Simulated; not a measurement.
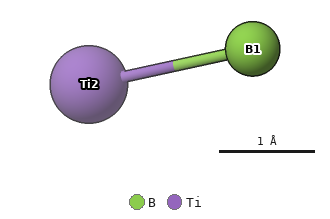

Figure 1. The structure as given in the input (ball-and-stick view, seen at a tilt; atoms are numbered from 1 in the order of the input). Sticks mark near contacts.

# Geometry relaxation, with input and output: TiB

System: TiB, multiplicity 6, SMILES [B][Ti].
Method: UKS PBE-D4/def2-SVP.

The geometry comes from this level: GFN2-xTB. Figures and captions count atoms from 1; the log counts them from 0 in places.

## The input
```yaml
crystal:
  periodic: [false, false, false]
  atoms:
    - { symbol: B, position_ang: [0.0, 0.0, 0.0] }
    - { symbol: Ti, position_ang: [0.0, 0.0, 1.9446] }
magnetization:
  spin_polarized: true
  initial_magnetization: 5
basis:
  gaussian: { orbitals: def2-SVP }
hamiltonian:
  xc: pbe
  dispersion: d4
relax:
  f_tol: 0.03
  max_steps: 200
```

Launched with:
```bash
dft run input.yaml --threads 2 --pin off --max-ram 5120MiB --backend cpu --events-out ev --progress --plain --runs-dir out
```

## Output
```
The last accepted step is kept in [file] (removed where the run ends without a failure and the disk answers)
Engine: dft, x86_64-unknown-linux-gnu
Functional definition: PBE
  parameter kappa = 0.804
  parameter beta = 0.06672455060314922
  exchange = pbe_x(kappa = kappa, mu = beta*pi^2/3)
  correlation = pbe_c(beta = beta)
534 factors; their error is unknown
mean field evaluation 1: about -23763.6296 eV, gradient 3.9e1 eV
mean field evaluation 2: about -23723.1117 eV, gradient 6.7e1 eV
mean field evaluation 4: about -23771.7804 eV, gradient 1.9e1 eV
mean field evaluation 8: about -23774.4534 eV, gradient 1.1e-1 eV
mean field evaluation 16: about -23774.4362 eV, gradient 3.9e-5 eV
mean field evaluation 32: about -23772.1536 eV, gradient 9.7e0 eV
mean field evaluation 64: about -23774.4362 eV, gradient 6.3e-5 eV
mean field evaluation 96: about -23772.6816 eV, gradient 4.0e0 eV
mean field evaluation 128: about -23772.4233 eV, gradient 5.1e0 eV
mean field -23774.43615406 eV, -873.6944137701 hartree, gradient 6.8e-6 eV, S^2 8.751333; 7 other end points of the search recorded, 0 dependent functions left out
the calculation of the forces begins
reference -23774.43620454 eV, -873.6944156253 hartree; 16, 11 occupied and 29, 34 virtual orbitals, 534 factors
relax step   1: F+E_penalty+E_count = -23774.47619560 eV  Δ(F+E_penalty+E_count) = +0.000e0 eV  max|allowed force component| = 1.640e0 eV/Å  Δτ_max = 0.0000 Å  (467 SCF iters, accepted)
these checks for a lower state are left out or cut short: starts, cluster_reference, orbital_swaps, neighbouring_geometries, increment
534 factors; their error is unknown
mean field -23774.50628698 eV, -873.6969911073 hartree, gradient 7.7e-6 eV, S^2 8.751498; 0 other end points of the search recorded, 0 dependent functions left out
the calculation of the forces begins
reference -23774.50633733 eV, -873.6969929576 hartree; 16, 11 occupied and 29, 34 virtual orbitals, 534 factors
relax step   2: F+E_penalty+E_count = -23774.54638818 eV  Δ(F+E_penalty+E_count) = -7.019e-2 eV  max|allowed force component| = 5.784e-1 eV/Å  Δτ_max = 0.0323 Å  (32 SCF iters, accepted)
these checks for a lower state are left out or cut short: starts, cluster_reference, orbital_swaps, neighbouring_geometries, increment
534 factors; their error is unknown
mean field evaluation 160: about -23774.5330 eV, gradient 9.4e-1 eV
mean field -23774.51824694 eV, -873.6974306278 hartree, gradient 8.6e-6 eV, S^2 8.751610; 0 other end points of the search recorded, 0 dependent functions left out
the calculation of the forces begins
reference -23774.51829720 eV, -873.6974324747 hartree; 16, 11 occupied and 29, 34 virtual orbitals, 534 factors
relax step   3: F+E_penalty+E_count = -23774.55849998 eV  Δ(F+E_penalty+E_count) = -1.211e-2 eV  max|allowed force component| = 3.649e-2 eV/Å  Δτ_max = 0.0202 Å  (32 SCF iters, accepted)
these checks for a lower state are left out or cut short: starts, cluster_reference, orbital_swaps, neighbouring_geometries, increment
534 factors; their error is unknown
mean field -23774.51828448 eV, -873.6974320075 hartree, gradient 2.3e-5 eV, S^2 8.751618; 0 other end points of the search recorded, 0 dependent functions left out
the calculation of the forces begins
reference -23774.51833473 eV, -873.6974338542 hartree; 16, 11 occupied and 29, 34 virtual orbitals, 534 factors
relax step   4: F+E_penalty+E_count = -23774.55855396 eV  Δ(F+E_penalty+E_count) = -5.398e-5 eV  max|allowed force component| = 7.862e-4 eV/Å  Δτ_max = 0.0015 Å  (24 SCF iters, accepted)
534 factors; their error is unknown
mean field evaluation 192: about -23774.5183 eV, gradient 1.3e-5 eV
mean field evaluation 224: about -23774.5206 eV, gradient 2.7e-1 eV
mean field evaluation 256: about -23772.1887 eV, gradient 9.3e-1 eV
mean field evaluation 288: about -23774.3590 eV, gradient 5.0e0 eV
```

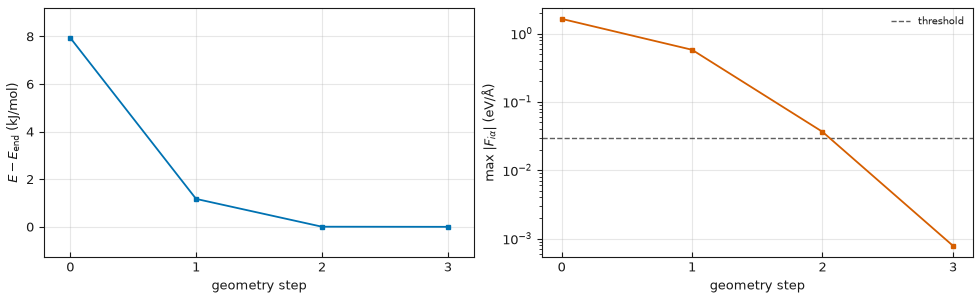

Figure 2. Progress of the relaxation, step by step (the first geometry is step 0 here and step 1 in the log).

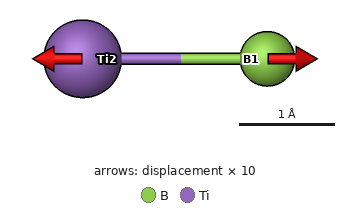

Figure 3. The starting structure with the displacements as red arrows, magnified 10 times (ball-and-stick view, seen on its broad side). The two geometries are laid on each other by the best rigid fit. After 3 geometry steps the energy has fallen by 7.95 kJ/mol. Largest force component: 1.6 eV/Å at the start, 0.00079 eV/Å at the end. The largest moves after the best rigid fit, 0.054 Å, are those of B1 and Ti2. Largest moves by element: Ti 0.054 Å, B 0.054 Å. Among the contacts that change: B1–Ti2 1.945 → 2.053 Å. (Atoms are counted from 1 in the order of the input.)

```
mean field -23774.51828448 eV, -873.6974320075 hartree, gradient 2.3e-5 eV, S^2 8.751618; 7 other end points of the search recorded, 0 dependent functions left out
the calculation of the forces begins
reference -23774.51833473 eV, -873.6974338542 hartree; 16, 11 occupied and 29, 34 virtual orbitals, 534 factors
Total energy: -23774.55860421 eV, -873.6989137302 hartree
Atom 0 at    -0.000000     0.000000    -0.053950 Å, force     0.000000     0.000000     0.000786 eV/Å
Atom 1 at     0.000000    -0.000000     1.998550 Å, force    -0.000000    -0.000000    -0.000786 eV/Å
Dipole moment:    -0.000000    -0.000000     0.707715 e Å
```

## Trajectory as extended XYZ (Å, eV, eV/Å), 4 frames, from step=1 to step=4
```
2
Properties=species:S:1:pos:R:3:forces:R:3 step=1 energy=-23774.47620
B     0.0000    0.0000    0.0000    0.0000   0.0000  -1.6399
Ti    0.0000    0.0000    1.9446    0.0000   0.0000   1.6399
2
Properties=species:S:1:pos:R:3:forces:R:3 step=2 energy=-23774.54639
B     0.0000    0.0000   -0.0323    0.0000   0.0000  -0.5784
Ti    0.0000    0.0000    1.9769    0.0000   0.0000   0.5784
2
Properties=species:S:1:pos:R:3:forces:R:3 step=3 energy=-23774.55850
B     0.0000    0.0000   -0.0524    0.0000   0.0000  -0.0365
Ti    0.0000    0.0000    1.9970    0.0000   0.0000   0.0365
2
Properties=species:S:1:pos:R:3:forces:R:3 step=4 energy=-23774.55855
B     0.0000    0.0000   -0.0539    0.0000   0.0000   0.0008
Ti    0.0000    0.0000    1.9986    0.0000   0.0000  -0.0008
```

## Results in brief

| quantity | value |
| --- | --- |
| outcome | converged |
| total energy | −23774.5586 eV |
| mean-field energy | −23774.5183 eV |
| ⟨S²⟩ | 8.752 |
| SCF solution under orbital rotations | stable |
| largest force (length of the vector) at the end | 0.001 eV/Å |
| hardware | 2 threads of AMD EPYC (Zen 5), 32 GiB of memory available, shared host |
| wall time | 8 s (CPU time 15 s) |
| peak memory | 0.14 GiB |
